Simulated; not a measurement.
# Work function of NO/Al(111)

A slab of NO/Al(111) between vacuum on both sides (PBE, 7 × 7 k-points in the plane). The curve is the electrostatic potential energy of an electron, averaged over planes parallel to the surface; zero is the Fermi level.

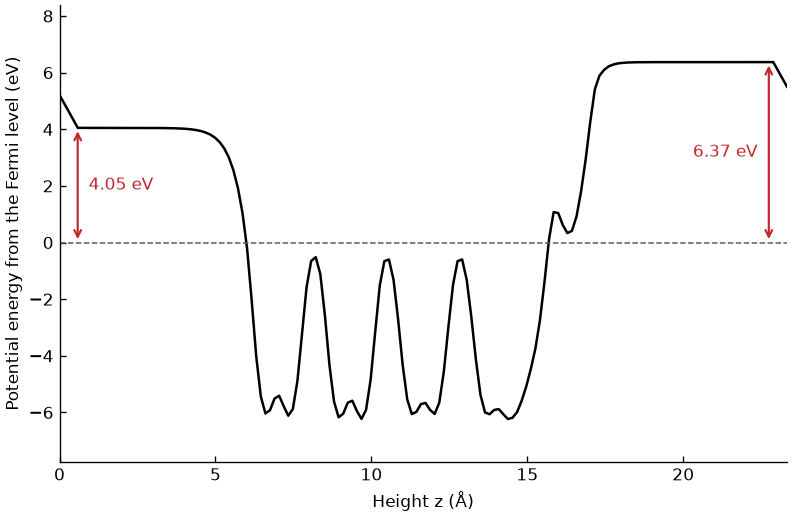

Away from the slab the potential is flat, and its height above the Fermi level is the work function: 6.37 eV on the upper face and 4.05 eV on the lower one. The difference of 2.32 eV is the step that the slab's dipole makes between its two sides. The kink at the cell's edge is the counter-step of the dipole correction. There is one NO to 14.2 Å² of surface. NO sits on the upper face alone. The lower face is bare. Near the atoms the curve depends on how their cores are smoothed; only its flat parts count here. With so few layers the work function can still change by about a tenth of an eV as the slab grows.

Values given without a source come from calculations.

Cost of the run (SCF, PBE, Al8NO, 20 atoms, k-mesh 7×7×1, cutoff 420 eV): 28 s of wall time on 4 threads of Arm Neoverse V1, shared host.
